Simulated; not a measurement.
**Mg: geometry relaxation**

System: Mg (Fd-3m, 2 atoms in the cell).
Method: DFT, PBE, PAW with the program's earlier generated frozen-core files (soft_1), scalar-relativistic, PAW set soft_1, no spin polarisation.

The structure was built on a prototype by a generator; it need not be a known phase. It belongs to a series of runs on one base structure; here: cell and atoms relaxed from a first guess. Figures and captions count atoms from 1; the log counts them from 0 in places.

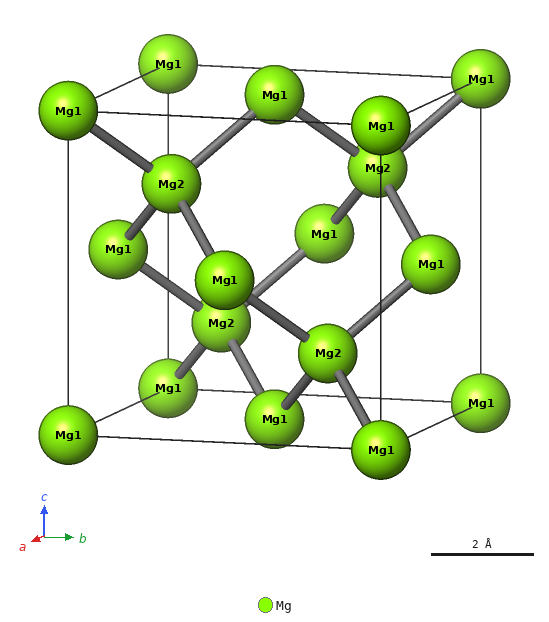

**Figure 1.** The starting structure (ball-and-stick view of the cell 4 times as large as that of the calculation, set on its symmetry axes, seen slightly off an axis; atoms are numbered from 1 in the order of the input). Near neighbours in the crystal (not all of them lie inside the picture): Mg has 4 Mg at 2.79 Å.

Input file
```yaml
crystal:
  lattice:
    - [0.0, 3.2195088072, 3.2195088072]
    - [3.2195088072, 0.0, 3.2195088072]
    - [3.2195088072, 3.2195088072, 0.0]
  atoms:
    - { symbol: Mg, position: [0.0, 0.0, 0.0] }
    - { symbol: Mg, position: [0.25, 0.25, 0.25] }
kpoints:
  mp_grid: { grid: [9, 9, 9] }
scf:
  occupations: { method: fermi_dirac, width: 0.08 }
hamiltonian:
  xc: pbe
  pseudopotentials: { kind: paw, paw: { folder: soft_1 } }
output:
  forces: true
  stress: true
relax:
  f_tol: 0.005
  max_steps: 80
  cell: {}
```

Launch command:
```bash
dft run input.yaml --threads 1 --pin off --max-ram 2048MiB --backend cpu --events-out ev --progress --plain --runs-dir out
```

Log
```
Engine: dft, aarch64-unknown-linux-gnu
Pseudopotentials: kind: paw
Pseudopotential: Mg, paw, valence charge 10, recommended cutoff 420 eV (normal), [file]
Functional definition: PBE
  parameter kappa = 0.804
  parameter beta = 0.06672455060314922
  exchange = pbe_x(kappa = kappa, mu = beta*pi^2/3)
  correlation = pbe_c(beta = beta)
Crystal: 2 atoms, lattice volume = 66.742 Å³
Basis set: ecut = 420 eV, 1291 PW (Γ), exchange–correlation on 64×64×64 points (8 copies of the dense FFT grid, shifted against one another)
Bands: 14, of which v1, the nominal top of the filled ones, is band 10 counted from 1 (9 counted from 0)
Symmetry: 48 space group operations
Space group: Fd-3m (ITA 227), of the structure as read, at distance tolerance 4.1e-5 Å
k-points: 35 of 729
Non-local potential: Mg, projectors of the file, l = 0: 3, l = 1: 2, l = 2: 1
PAW form: soft (Blöchl's): semilocal exchange-correlation on the pseudo side does not see the compensation charge
PAW one-centre angular grid: Mg, 110 points (default); XC on 64 Gauss nodes
Initial density: superposition of atomic densities (chi_scale 0.1, normalization cell)
Initial wavefunctions: pseudopotential atomic-orbital guess
Functional: x = pbe(κ = 0.804, μ = 0.2195149727645171), c = pbe(β = 0.06672455060314922)
SCF iter   1: F=—  HF=-3845.971736 eV  |F-HF|=—  |Δ(HF+E_count)|=         —  Δρ=6.73e-3  dr2=4.81e-2  ethr=3.10e-3  ⟨swp⟩=5.9  Hψ=2624  notcnv=0
preconditioner: auto → Kerker (q_TF=auto, 2.232 Å⁻¹)  [metal: Δε(μ)=0.038 eV  Ē_g=5.356 eV  σ=0.080 eV  W_gap=0.12  n_scr=14 (ndim 8)  ℏωp=9.1 eV  f_vac=0.000  D(μ)=0.96/eV (n_scr^D=0)]
SCF iter   2: F=—  HF=-3845.971049 eV  |F-HF|=—  |Δ(HF+E_count)|=   6.87e-4  Δρ=4.83e-3  dr2=2.60e-2  ethr=2.41e-4  ⟨swp⟩=1.2  Hψ=781  notcnv=0
SCF iter   3: F=—  HF=-3845.966775 eV  |F-HF|=—  |Δ(HF+E_count)|=   4.27e-3  Δρ=1.48e-3  dr2=1.49e-3  ethr=1.30e-4  ⟨swp⟩=2.9  Hψ=891  notcnv=0  defer=1
SCF iter   4: F=—  HF=-3845.966507 eV  |F-HF|=—  |Δ(HF+E_count)|=   2.68e-4  Δρ=5.41e-4  dr2=3.56e-4  ethr=7.45e-6  ⟨swp⟩=2.0  Hψ=822  notcnv=0  defer=1
SCF iter   5: F=—  HF=-3845.966535 eV  |F-HF|=—  |Δ(HF+E_count)|=   2.79e-5  Δρ=2.10e-4  dr2=2.90e-5  ethr=1.78e-6  ⟨swp⟩=2.0  Hψ=548  notcnv=0  defer=1
SCF iter   6: F=—  HF=-3845.966553 eV  |F-HF|=—  |Δ(HF+E_count)|=   1.77e-5  Δρ=4.89e-5  dr2=1.47e-6  ethr=1.45e-7  ⟨swp⟩=2.7  Hψ=853  notcnv=0  defer=1
SCF iter   7: F=-3845.966553 eV  HF=-3845.966553 eV  |F-HF|=2.67e-8  |Δ(HF+E_count)|=   2.88e-7  Δρ=4.99e-6  dr2=1.43e-8  ethr=5.00e-10  ⟨swp⟩=3.1  Hψ=2081  notcnv=0
SCF 1 converged in 7 iterations: F = -3845.966553 eV  dr2 = 1.43e-8
  greatest PAW one-centre occupation: 1.000 electrons in one spin orbital (limit 2), on the Mg atom at site 1 (counted from 0), in its partial waves of l = 0
relax step   1: F+E_penalty+E_count = -3845.96655318 eV  Δ(F+E_penalty+E_count) = +0.000e0 eV  max|allowed force component| = 1.388e-17 eV/Å  Δτ_max = 0.0000 Å  P = +3.052 GPa  Ω = 66.742 Å³  (7 SCF iters, dr2 threshold 1.00e-7 eV, accepted)
Crystal: 2 atoms, lattice volume = 74.188 Å³
Basis set: ecut = 420 eV, 1459 PW (Γ), exchange–correlation on 64×64×64 points (8 copies of the dense FFT grid, shifted against one another)
Initial density: handed on by an earlier stage of this run
Initial wavefunctions: those handed on with the density
iter 1 solved again at ethr=1.60e-6 eV; its pass at ethr=3.10e-3 eV (dr2=3.21e-4 eV) is discarded
SCF iter   1: F=—  HF=-3846.060031 eV  |F-HF|=—  |Δ(HF+E_count)|=         —  Δρ=5.43e-4  dr2=3.36e-4  ethr=1.60e-6  ⟨swp⟩=2.3  Hψ=3761  notcnv=0
preconditioner: auto → Kerker (q_TF=auto, 2.193 Å⁻¹)  [metal: Δε(μ)=0.154 eV  Ē_g=5.092 eV  σ=0.080 eV  W_gap=0.45  n_scr=14 (ndim 8)  ℏωp=8.6 eV  f_vac=0.000  D(μ)=0.99/eV (n_scr^D=0)]
SCF iter   2: F=—  HF=-3846.059695 eV  |F-HF|=—  |Δ(HF+E_count)|=   3.36e-4  Δρ=3.82e-4  dr2=2.04e-4  ethr=1.60e-6  ⟨swp⟩=1.0  Hψ=490  notcnv=0
SCF iter   3: F=—  HF=-3846.059522 eV  |F-HF|=—  |Δ(HF+E_count)|=   1.72e-4  Δρ=1.28e-4  dr2=3.30e-5  ethr=1.02e-6  ⟨swp⟩=1.1  Hψ=496  notcnv=0
SCF iter   4: F=—  HF=-3846.059516 eV  |F-HF|=—  |Δ(HF+E_count)|=   6.52e-6  Δρ=5.10e-5  dr2=4.26e-6  ethr=1.65e-7  ⟨swp⟩=2.0  Hψ=828  notcnv=0
SCF iter   5: F=—  HF=-3846.059515 eV  |F-HF|=—  |Δ(HF+E_count)|=   1.09e-6  Δρ=1.50e-5  dr2=2.78e-7  ethr=2.13e-8  ⟨swp⟩=2.9  Hψ=826  notcnv=0
SCF iter   6: F=-3846.059515 eV  HF=-3846.059515 eV  |F-HF|=1.17e-8  |Δ(HF+E_count)|=   2.94e-7  Δρ=3.54e-6  dr2=1.09e-8  ethr=1.00e-9  ⟨swp⟩=4.3  Hψ=1410  notcnv=0
SCF 2 converged in 6 iterations: F = -3846.059515 eV  dr2 = 1.09e-8
relax step   2: F+E_penalty+E_count = -3846.05951516 eV  Δ(F+E_penalty+E_count) = -9.296e-2 eV  max|allowed force component| = 3.701e-17 eV/Å  Δτ_max = 0.0000 Å  P = +1.107 GPa  Ω = 74.188 Å³  energy of the carried Pulay correction = -2.033e-4 eV  (6 SCF iters, dr2 threshold 2.00e-7 eV, accepted)
Crystal: 2 atoms, lattice volume = 79.209 Å³
Basis set: ecut = 420 eV, 1471 PW (Γ), exchange–correlation on 64×64×64 points (8 copies of the dense FFT grid, shifted against one another)
iter 1 solved again at ethr=4.44e-7 eV; its pass at ethr=3.10e-3 eV (dr2=8.88e-5 eV) is discarded
SCF iter   1: F=—  HF=-3846.079481 eV  |F-HF|=—  |Δ(HF+E_count)|=         —  Δρ=2.66e-4  dr2=9.37e-5  ethr=4.44e-7  ⟨swp⟩=2.1  Hψ=3754  notcnv=0
preconditioner: auto → Kerker (q_TF=auto, 2.169 Å⁻¹)  [metal: Δε(μ)=0.178 eV  Ē_g=4.934 eV  σ=0.080 eV  W_gap=0.43  n_scr=14 (ndim 8)  ℏωp=8.3 eV  f_vac=0.001  D(μ)=1.06/eV (n_scr^D=0)]
SCF iter   2: F=—  HF=-3846.079389 eV  |F-HF|=—  |Δ(HF+E_count)|=   9.21e-5  Δρ=2.00e-4  dr2=6.26e-5  ethr=4.44e-7  ⟨swp⟩=1.0  Hψ=490  notcnv=0
SCF iter   3: F=—  HF=-3846.079346 eV  |F-HF|=—  |Δ(HF+E_count)|=   4.32e-5  Δρ=7.56e-5  dr2=1.30e-5  ethr=3.13e-7  ⟨swp⟩=1.0  Hψ=493  notcnv=0
SCF iter   4: F=—  HF=-3846.079344 eV  |F-HF|=—  |Δ(HF+E_count)|=   2.05e-6  Δρ=3.16e-5  dr2=2.13e-6  ethr=6.49e-8  ⟨swp⟩=2.0  Hψ=838  notcnv=0
SCF iter   5: F=-3846.079344 eV  HF=-3846.079343 eV  |F-HF|=8.80e-8  |Δ(HF+E_count)|=   2.64e-7  Δρ=8.09e-6  dr2=8.34e-8  ethr=1.00e-9  ⟨swp⟩=2.9  Hψ=1854  notcnv=0
SCF 3 converged in 5 iterations: F = -3846.079344 eV  dr2 = 8.34e-8
relax step   3: F+E_penalty+E_count = -3846.07934352 eV  Δ(F+E_penalty+E_count) = -1.983e-2 eV  max|allowed force component| = 1.804e-16 eV/Å  Δτ_max = 0.0000 Å  P = +0.210 GPa  Ω = 79.209 Å³  energy of the carried Pulay correction = -3.288e-4 eV  (5 SCF iters, dr2 threshold 2.00e-7 eV, accepted)
Crystal: 2 atoms, lattice volume = 80.484 Å³
Basis set: ecut = 420 eV, 1591 PW (Γ), exchange–correlation on 64×64×64 points (8 copies of the dense FFT grid, shifted against one another)
iter 1 solved again at ethr=2.92e-8 eV; its pass at ethr=3.10e-3 eV (dr2=5.83e-6 eV) is discarded
SCF iter   1: F=—  HF=-3846.080224 eV  |F-HF|=—  |Δ(HF+E_count)|=         —  Δρ=6.00e-5  dr2=5.35e-6  ethr=2.92e-8  ⟨swp⟩=3.1  Hψ=3720  notcnv=0
preconditioner: auto → none  [insulator: Δε(μ)=0.201 eV  Ē_g=4.897 eV  σ=0.080 eV  W_gap=0.50  n_scr=14 (ndim 8)  ℏωp=8.3 eV  f_vac=0.003  D(μ)=1.08/eV (n_scr^D=0)  ε∞_Penn≈3.9]
SCF iter   2: F=—  HF=-3846.080221 eV  |F-HF|=—  |Δ(HF+E_count)|=   3.23e-6  Δρ=2.99e-5  dr2=1.20e-6  ethr=2.67e-8  ⟨swp⟩=1.0  Hψ=490  notcnv=0
SCF iter   3: F=-3846.080219 eV  HF=-3846.080219 eV  |F-HF|=1.51e-9  |Δ(HF+E_count)|=   1.39e-6  Δρ=1.40e-6  dr2=1.57e-9  ethr=5.51e-10  ⟨swp⟩=3.0  Hψ=1765  notcnv=0
SCF 4 converged in 3 iterations: F = -3846.080219 eV  dr2 = 1.57e-9
relax step   4: F+E_penalty+E_count = -3846.08021915 eV  Δ(F+E_penalty+E_count) = -8.756e-4 eV  max|allowed force component| = 1.342e-16 eV/Å  Δτ_max = 0.0000 Å  P = +0.020 GPa  Ω = 80.484 Å³  energy of the carried Pulay correction = -3.593e-4 eV  (3 SCF iters, dr2 threshold 1.10e-7 eV, accepted)
Basis set: ecut = 420 eV, 1591 PW (Γ), exchange–correlation on 72×72×72 points (8 copies of the dense FFT grid, shifted against one another)
Initial wavefunctions: pseudopotential atomic-orbital guess (no wavefunctions were taken with the density)
iter 1 solved again at ethr=6.69e-8 eV; its pass at ethr=3.10e-3 eV (dr2=1.34e-5 eV) is discarded
SCF iter   1: F=—  HF=-3846.075594 eV  |F-HF|=—  |Δ(HF+E_count)|=         —  Δρ=4.88e-4  dr2=1.29e-5  ethr=6.69e-8  ⟨swp⟩=3.3  Hψ=3922  notcnv=0
preconditioner: auto → none  [insulator: Δε(μ)=0.204 eV  Ē_g=4.899 eV  σ=0.080 eV  W_gap=0.51  n_scr=14 (ndim 8)  ℏωp=8.3 eV  f_vac=0.003  D(μ)=1.08/eV (n_scr^D=0)  ε∞_Penn≈3.9]
SCF iter   2: F=—  HF=-3846.079794 eV  |F-HF|=—  |Δ(HF+E_count)|=   4.20e-3  Δρ=2.43e-4  dr2=1.79e-6  ethr=6.46e-8  ⟨swp⟩=2.0  Hψ=573  notcnv=0
SCF iter   3: F=—  HF=-3846.080708 eV  |F-HF|=—  |Δ(HF+E_count)|=   9.14e-4  Δρ=1.33e-4  dr2=1.12e-6  ethr=8.95e-9  ⟨swp⟩=2.0  Hψ=571  notcnv=0
SCF iter   4: F=—  HF=-3846.081084 eV  |F-HF|=—  |Δ(HF+E_count)|=   3.77e-4  Δρ=4.88e-6  dr2=5.77e-9  ethr=5.61e-9  ⟨swp⟩=2.0  Hψ=571  notcnv=0
SCF iter   5: F=—  HF=-3846.081084 eV  |F-HF|=—  |Δ(HF+E_count)|=   3.05e-8  Δρ=1.19e-6  dr2=3.76e-10  ethr=2.88e-11  ⟨swp⟩=2.0  Hψ=830  notcnv=0
SCF iter   6: F=-3846.081084 eV  HF=-3846.081084 eV  |F-HF|=3.64e-12  |Δ(HF+E_count)|=   1.86e-8  Δρ=1.49e-7  dr2=1.37e-11  ethr=1.00e-12  ⟨swp⟩=4.2  Hψ=2251  notcnv=0
SCF 5 converged in 6 iterations: F = -3846.081084 eV  dr2 = 1.37e-11
relax step   5: F+E_penalty+E_count = -3846.08108432 eV  Δ(F+E_penalty+E_count) = -8.652e-4 eV  max|allowed force component| = 1.388e-16 eV/Å  Δτ_max = 0.0000 Å  P = +0.045 GPa  Ω = 80.484 Å³  stress off target by 4.53e-2 GPa  SCF on the basis re-selected at this cell (its energy is not comparable with the rows above)  (6 SCF iters)
```

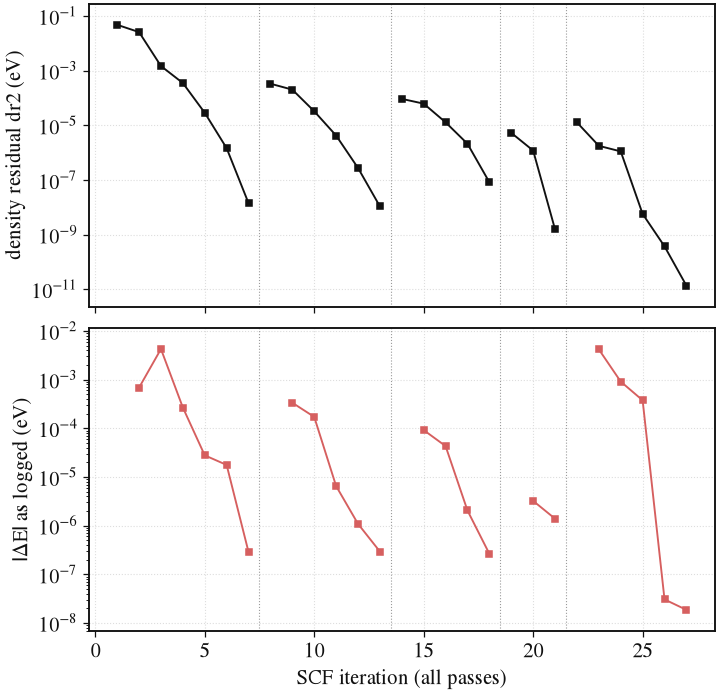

**Figure 2.** Convergence of the self-consistent field: density residual dr2 and size of the energy change against the SCF iteration. The dotted lines part the SCF passes of the relaxation: geometry steps, rejected trials and re-solves on a re-selected basis. The 5 passes take 3 to 7 iterations each, 27 in all.

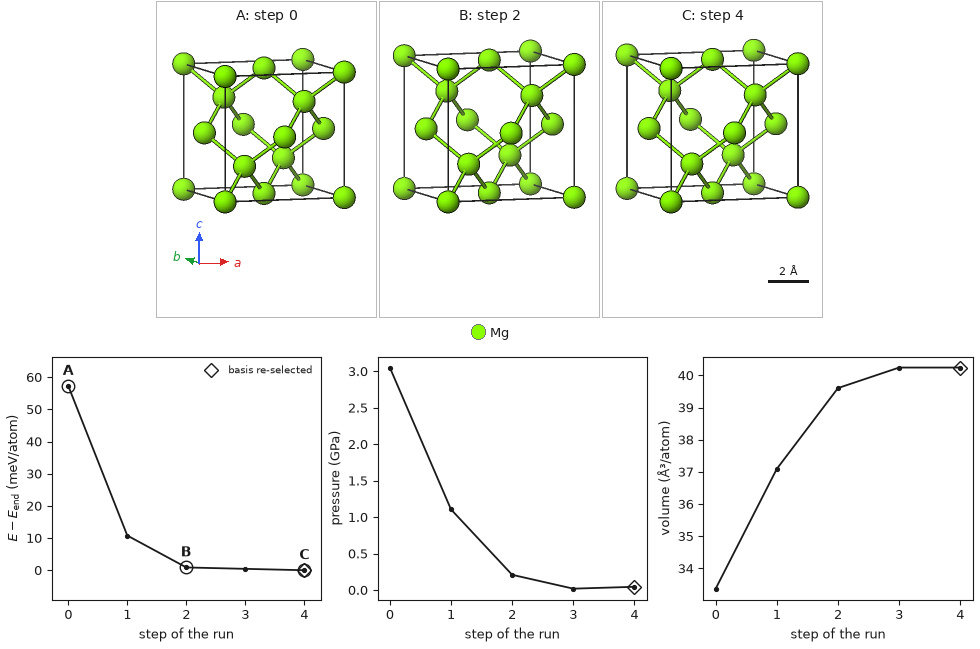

**Figure 3.** Frames of the relaxation (ball-and-stick view of the cell 4 times as large as that of the calculation, set on its symmetry axes, seen slightly off an axis) above the curves, on which the letters mark them (the first geometry is step 0 here and step 1 in the log).

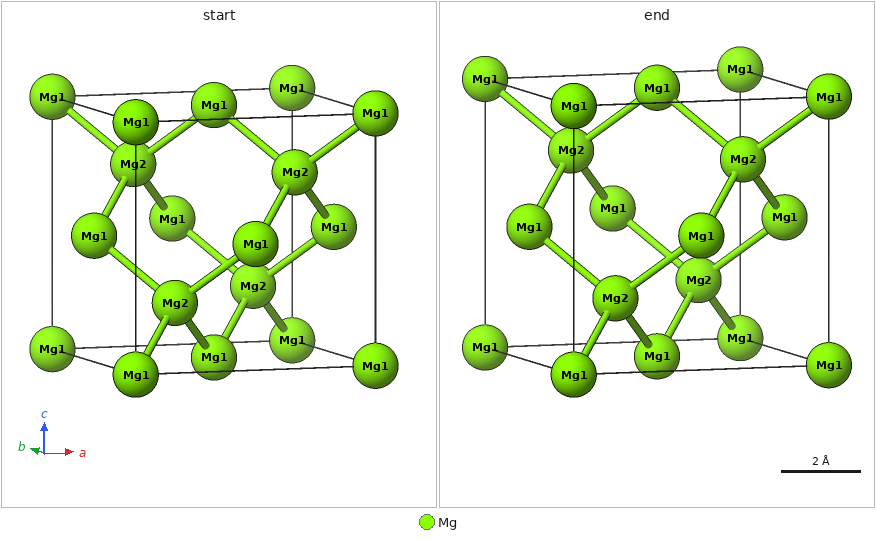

**Figure 4.** Before (left) and after (right) the relaxation, at one scale (ball-and-stick view of the cell 4 times as large as that of the calculation, set on its symmetry axes, seen slightly off an axis). The atoms keep their places relative to the cell (all moves are under 0.005 Å). The drawn cell changes as follows: a = b = c 6.439 → 6.854 Å (+6.4 %); the volume changes by +20.6 %. Distances before and after: Mg1–Mg2 2.788 → 2.968 Å. The space group stays Fd-3m (No. 227). After 3 geometry steps the energy has fallen by 56.8 meV per atom. All forces vanish by symmetry, so only the cell relaxes. Pressure: 3.05 GPa at the start and 0.05 GPa at the end. A last SCF at the same geometry on a re-selected plane-wave basis shifts the energy by −0.4 meV per atom. (Atoms are counted from 1 in the order of the input.)

```
basis re-selected at this cell: Δ(F+E_penalty+E_count) = -8.652e-4 eV, ΔP = +0.026 GPa vs the last step (what re-selecting the basis moved, of the pressure what is left beyond the Pulay correction that the steps carried, after the strain that the cell walked since its last selection, with what the two solves' SCF thresholds leave and, on support functions, any second-order correction that the steps lacked; it is no measure of the basis error at this ecutwfc). The dense FFT grid was sized anew with the basis: this SCF ran on 36×36×36 points, the steps before it on 32×32×32, so part of this shift can come from that change (see relax.cell in the input reference). This SCF's stress stands 4.53e-2 GPa from its target on what of the cell is left free (relax.cell.stress_tol is 5.00e-2 GPa) and its largest allowed force component is 1.39e-16 eV/Å (relax.f_tol is 5.00e-3 eV/Å): within both
SCF converged after 6 iterations
Free energy (F): -3846.081084 eV
Harris-Foulkes:  -3846.081084 eV  (|F-HF|=3.64e-12)
Internal energy: -3846.056438 eV  (E = F + TS)
E sigma→0 (E₀):  -3846.068761 eV
Entropy (-TS):   -0.024647 eV (-12.323 meV/atom)
Fermi energy:    1.794508 eV
--- Per-component energies (eV) ---
  E_band       = -795.434715
  E_kinetic    = 135.408481
  E_local      = -4009.655379  (includes V_loc(G=0)·N_el)
  E_nonlocal   = 393.160932
  E_hartree    = 1420.110798
  E_xc         = -49.189745
  E_vxc        = -63.365270  (∫ρ·V_xc dr)
  E_paw        = -604.117496  (= ΣΔE_a)
  E_vpaw       = -91.204699  (= ΣTr[D̂ρ^β])
  E_aug_tail   = -0.000316  (compensation charges beyond the density's cutoff)
  E_ewald      = -1131.773712
  E_smearing   = -0.024647  (= −TS)
  E_closure    = -0.000000  (closes the sum)
  Σ components = -3846.081084   (vs F -3846.081084, Δ=0.00e0)
--- Forces (eV/Å), atoms counted from 1 ---
  atom   1  Mg     0.00000000    -0.00000000    -0.00000000
  atom   2  Mg     0.00000000     0.00000000     0.00000000
  max |Σ_I F_I| component: 4.63e-17 eV/Å
--- Stress (GPa, compression-positive) ---
        0.045330       0.000000       0.000000
        0.000000       0.045330       0.000000
        0.000000       0.000000       0.045330
  P = ⅓ Tr σ = 0.0453 GPa (0.453 kbar)
--- Relaxed structure (4 steps of the walk, 4 accepted, 1 SCFs on fresh bases) ---
  F+E_penalty+E_count = -3846.08108432 eV   max|allowed force component| = 1.388e-16 eV/Å   (the final SCF, on the basis selected at the relaxed cell)
  cell:  # Å, volume = 80.4838 Å³
    - [2.4043786780226056e-34, 3.426832645215481, 3.426832645215481]
    - [3.426832645215481, -2.3438711351319713e-33, 3.426832645215481]
    - [3.426832645215481, 3.426832645215481, 2.3804941216184085e-33]
  atoms:
    - { symbol: Mg, position: [3.5643115992241544e-34, -2.268198290415371e-34, -5.234303747112395e-35] }
    - { symbol: Mg, position: [0.25, 0.25, 0.25] }
```

Trajectory as extended XYZ (Å, eV, eV/Å), 5 frames, from step=1 to step=5
```
2
Lattice="0.0000 3.2195 3.2195 3.2195 0.0000 3.2195 3.2195 3.2195 0.0000" Properties=species:S:1:pos:R:3:forces:R:3 step=1 energy=-3845.96655 pressure_GPa=3.05
Mg    0.0000    0.0000    0.0000    0.0000   0.0000   0.0000
Mg    1.6098    1.6098    1.6098    0.0000   0.0000   0.0000
2
Lattice="0.0000 3.3350 3.3350 3.3350 0.0000 3.3350 3.3350 3.3350 0.0000" Properties=species:S:1:pos:R:3:forces:R:3 step=2 energy=-3846.05951 pressure_GPa=1.11
Mg    0.0000    0.0000    0.0000    0.0000   0.0000   0.0000
Mg    1.6675    1.6675    1.6675    0.0000   0.0000   0.0000
2
Lattice="0.0000 3.4086 3.4086 3.4086 0.0000 3.4086 3.4086 3.4086 0.0000" Properties=species:S:1:pos:R:3:forces:R:3 step=3 energy=-3846.07934 pressure_GPa=0.21
Mg    0.0000    0.0000    0.0000    0.0000   0.0000   0.0000
Mg    1.7043    1.7043    1.7043    0.0000   0.0000   0.0000
2
Lattice="0.0000 3.4268 3.4268 3.4268 0.0000 3.4268 3.4268 3.4268 0.0000" Properties=species:S:1:pos:R:3:forces:R:3 step=4 energy=-3846.08022 pressure_GPa=0.02
Mg    0.0000    0.0000    0.0000    0.0000   0.0000   0.0000
Mg    1.7134    1.7134    1.7134    0.0000   0.0000   0.0000
2
Lattice="0.0000 3.4268 3.4268 3.4268 0.0000 3.4268 3.4268 3.4268 0.0000" Properties=species:S:1:pos:R:3:forces:R:3 step=5 energy=-3846.08108 pressure_GPa=0.05
Mg    0.0000    0.0000    0.0000    0.0000   0.0000   0.0000
Mg    1.7134    1.7134    1.7134    0.0000   0.0000   0.0000
```

Key numbers

| quantity | value |
| --- | --- |
| outcome | converged |
| space group (tolerance 0.01 Å) | Fd-3m (227) |
| electrons treated | 20 |
| free energy | −3846.0811 eV |
| Fermi energy | 1.795 eV |
| pressure | 0.05 GPa |
| final volume | 80.48 Å³ |
| largest force (length of the vector) at the end | under 0.001 eV/Å |
| final cell | a = 4.846 Å, b = 4.846 Å, c = 4.846 Å, α = 60.00°, β = 60.00°, γ = 60.00° |
| hardware | 1 thread of Arm Neoverse V1, 24 GiB of memory available, shared host |
| wall time | 8.4 s |
| peak memory | 0.32 GiB |
